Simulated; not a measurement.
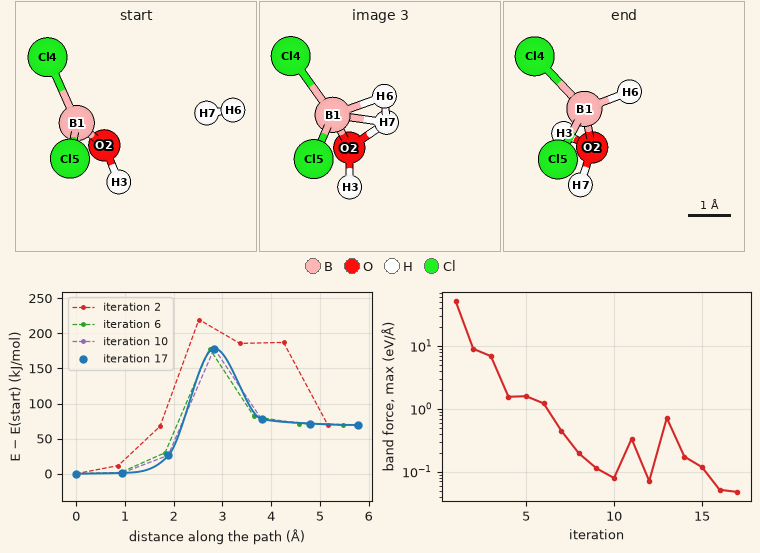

NEB run on BH3OCl2, made up of BHOCl2 and H2. Images are numbered from 0 (start) to 6 (end). The plot follows the band through its iterations. A ball-and-stick model, seen face on.

Theory: RKS PBE-D4/6-31G* in the program.

The input:
```yaml
crystal:
  periodic: [false, false, false]
  atoms:
    - { symbol: B, position_ang: [-0.050037, -0.638891, -0.041117] }
    - { symbol: O, position_ang: [0.058476, -0.486452, 1.302425] }
    - { symbol: H, position_ang: [-0.80471, -0.26434, 1.707932] }
    - { symbol: Cl, position_ang: [1.400253, -1.045835, -0.950172] }
    - { symbol: Cl, position_ang: [-1.605526, -0.436726, -0.878493] }
    - { symbol: H, position_ang: [0.266202, 2.911687, 1.278416] }
    - { symbol: H, position_ang: [0.402342, 2.178558, 1.366611] }
basis:
  gaussian: { orbitals: "6-31G*" }
hamiltonian:
  xc: pbe
  dispersion: d4
neb:
  order_check: false
  images: 5
  f_tol: 0.05
  max_iterations: 60
  final_atoms:
    - { symbol: B, position_ang: [0.17270885, 0.59237525, -0.04896571] }
    - { symbol: O, position_ang: [-0.10765605, 0.4291663, 1.61474885] }
    - { symbol: H, position_ang: [0.26662149, -0.45823241, 1.84239357] }
    - { symbol: Cl, position_ang: [1.2444633, -0.85717513, -0.40363399] }
    - { symbol: Cl, position_ang: [-1.52784811, 0.50934858, -0.74599206] }
    - { symbol: H, position_ang: [0.70894552, 1.65622627, -0.16899935] }
    - { symbol: H, position_ang: [-1.09023499, 0.34629214, 1.69605068] }
  initial_path:
    images:
      - { positions_ang: [[-0.050037, -0.638891, -0.041117], [0.058476, -0.486452, 1.302425], [-0.80471, -0.26434, 1.707932], [1.400253, -1.045835, -0.950172], [-1.605526, -0.436726, -0.878493], [0.266202, 2.911687, 1.278416], [0.402342, 2.178558, 1.366611]] }
      - { positions_ang: [[-0.03592438, -0.44368902, -0.0159742], [0.03807001, -0.28348819, 1.46345332], [-0.84200444, -0.21155146, 1.85522511], [1.46689198, -0.75648521, -0.93092171], [-1.61061969, -0.32931511, -0.8822135], [0.2901939, 2.39379998, 0.97356905], [0.36039263, 1.84873001, 1.32246394]] }
      - { positions_ang: [[-0.02181177, -0.24848704, 0.00916861], [0.01766401, -0.08052437, 1.62448163], [-0.87929887, -0.15876292, 2.00251821], [1.53353096, -0.46713541, -0.91167143], [-1.61571339, -0.22190422, -0.885934], [0.31418579, 1.87591295, 0.66872209], [0.31844326, 1.51890201, 1.27831688]] }
      - { positions_ang: [[-0.00769915, -0.05328505, 0.03431141], [-0.00274198, 0.12243944, 1.78550995], [-0.91659331, -0.10597439, 2.14981132], [1.60016994, -0.17778562, -0.89242114], [-1.62080708, -0.11449333, -0.8896545], [0.33817769, 1.35802593, 0.36387514], [0.27649389, 1.18907402, 1.23416981]] }
      - { positions_ang: [[0.05243685, 0.16193505, 0.00655237], [-0.03771333, 0.22468173, 1.72858959], [-0.52218838, -0.22339373, 2.04733874], [1.48160106, -0.40424879, -0.72949209], [-1.58982076, 0.09345397, -0.84176702], [0.46176697, 1.45742604, 0.18625031], [-0.17908241, 0.90814673, 1.3881301]] }
      - { positions_ang: [[0.11257285, 0.37715515, -0.02120667], [-0.07268469, 0.32692402, 1.67166922], [-0.12778344, -0.34081307, 1.94486615], [1.36303218, -0.63071196, -0.56656304], [-1.55883444, 0.30140128, -0.79387954], [0.58535624, 1.55682616, 0.00862548], [-0.6346587, 0.62721943, 1.54209039]] }
      - { positions_ang: [[0.17270885, 0.59237525, -0.04896571], [-0.10765605, 0.4291663, 1.61474885], [0.26662149, -0.45823241, 1.84239357], [1.2444633, -0.85717513, -0.40363399], [-1.52784811, 0.50934858, -0.74599206], [0.70894552, 1.65622627, -0.16899935], [-1.09023499, 0.34629214, 1.69605068]] }
```

Command:
```bash
dft run input.yaml --threads 1 --pin off --max-ram 2048MiB --backend cpu --events-out ev --progress --plain --runs-dir out
```

Question: Judge this run.

Answer: The result is final at these settings. The band converged in 17 iterations. The largest component of the band force went from 51 to 0.048 eV/Å. The climbing image converged on the top of the path. Its vibrational analysis gives one imaginary mode (1276i cm⁻¹), as a transition state must have. The first iteration put the highest image at 1030.5 kJ/mol. The energy climbs by 178.4 kJ/mol to image 3 and then falls by 108.8 kJ/mol, so the end point sits at +69.6 kJ/mol.

Limits of the set-up: the start holds two separate molecules, 2.7 Å apart at their closest, whose relative position is a soft coordinate.

Wall-clock times: PBE-D4/6-31G* vibrational analysis, 45 s; PBE-D4/6-31G* path search (7 atoms), 2.4 min. They ran on one thread of Arm Neoverse V2. This isn't a like-for-like benchmark. The hosts were shared, and the program was a development build.
